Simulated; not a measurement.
## CH3AsCuN (charge +1): single-point calculation

- system: CH3AsCuN (Cu(AsH3)(CN)), charge +1, multiplicity 2
- method: UKS HSE06-d3bj/def2-TZVPPP

The geometry comes from this level: B3LYP-D4/def2-SVP.

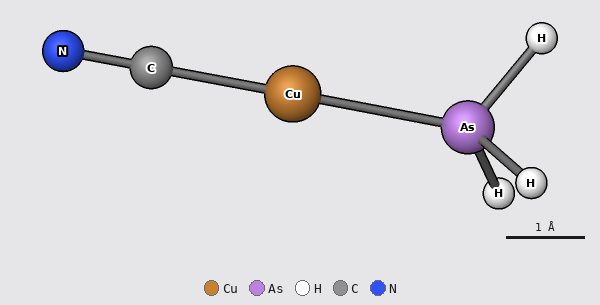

Figure 1. The input geometry (ball-and-stick view, seen at a tilt). Sticks mark near contacts. Bond lengths as drawn: As–Cu 2.33 Å, As–H 1.51 Å, C–Cu 1.87 Å and C–N 1.17 Å.

**The input**
```yaml
crystal:
  periodic: [false, false, false]
  atoms:
    - {symbol: Cu, position_ang: [-0.000816, -0.008990, -0.948839]}
    - {symbol: As, position_ang: [-0.007801, -0.031220, 1.377938]}
    - {symbol: H, position_ang: [0.541534, -1.222472, 2.132188]}
    - {symbol: H, position_ang: [-1.316944, 0.095197, 2.126280]}
    - {symbol: H, position_ang: [0.752599, 1.045292, 2.121524]}
    - {symbol: C, position_ang: [0.012070, 0.043207, -2.821887]}
    - {symbol: N, position_ang: [0.019347, 0.078986, -3.987203]}
basis:
  gaussian: {orbitals: def2-TZVPPP}
total_charge: 1
magnetization: {spin_polarized: true, initial_magnetization: 1}
hamiltonian: {xc: {name: HSE06}, dispersion: d3bj}
scf: {omitted_lower_state_checks: [starts]}
output: {forces: true}
```

Hardware: 4 threads of Arm Neoverse V2, 23 GiB of memory available, shared host.

Command:
```bash
dft run in.yaml --threads 4 --pin off --events-out ev --progress --plain --max-ram 3916MiB
```

**Log**
```
Error: [file] can't be read: No such file or directory (os error 2)
```

**Outcome**

| quantity | value |
| --- | --- |
| outcome | refused by the program |

A setting was made wrong on purpose: basis. The program refused the input: “[file] can't be read: No such file or directory (os error 2)”

Run time: the run behind this (7 atoms in its input) lasted 0.05 s of wall time on 4 threads of Arm Neoverse V2. The machine was shared, so the time is rough. The program was a development build.
